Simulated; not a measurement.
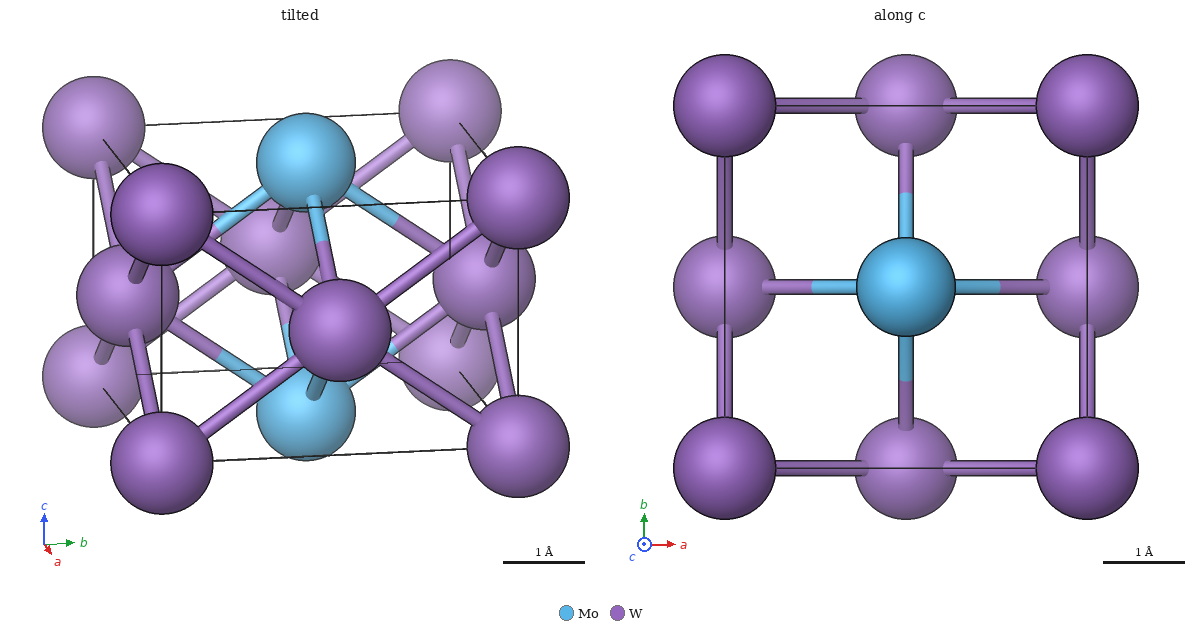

Structure drawing (ball-and-stick), viewed slightly off an axis and along the c axis. The parallelepiped is the conventional unit cell.

MoW3, space group P4/mmm (No. 123), a = 4.495 Å, b = 4.495 Å, c = 3.177 Å, α = 90.00°, β = 90.00°, γ = 90.00°. Provenance: a structure type filled with these elements by a generator (whether the compound takes this form wasn't checked). Earlier steps of the study may have refined or changed the cell and positions. It was run through an electronic-structure code as a DFT input.

This one geometry was computed with an electronic-structure code (DFT, plane waves, PAW) at three levels of theory: r2SCAN, PBE and PBE with spin-orbit coupling.

Which level gives the highest pressure at this volume, and what does that say about its equilibrium volume?

Answer. Highest: PBE (0.0 GPa) and PBE with spin-orbit coupling (0.2 GPa), which points to the largest equilibrium volume. Lowest, with the smallest volume: r2SCAN (-3.9 GPa). Levels within 0.5 GPa of each other can't be told apart.

How does the band gap change with the level of theory?

Answer. All levels give a metal.

Collect the results in a table.

Answer.
| level | cutoff (eV) | k-mesh of the run's cell | gap (eV) | pressure (GPa) |
| --- | --- | --- | --- | --- |
| r2SCAN | 500 | 10×10×14 | metal | -3.9 |
| PBE | 420 | 10×10×14 | metal | 0.0 |
| PBE with spin-orbit coupling | 420 | 10×10×14 | metal | 0.2 |

Gaps are taken on the k-mesh, the band path or extra points of each run.

Wall-clock times with 4 atoms in the input: PBE single point, 83 s; r2SCAN single point, 2 min; PBE single point with spin-orbit coupling, 3.5 min. They ran on one thread of Intel Xeon at 2.7 GHz. Launch command: `dft run input.yaml --threads 1 --pin off --max-ram 2560MiB --backend cpu --events-out ev --progress --plain --runs-dir out`. The times give a sense of scale, and aren't a controlled comparison. The hosts were shared, and the program was a development build.
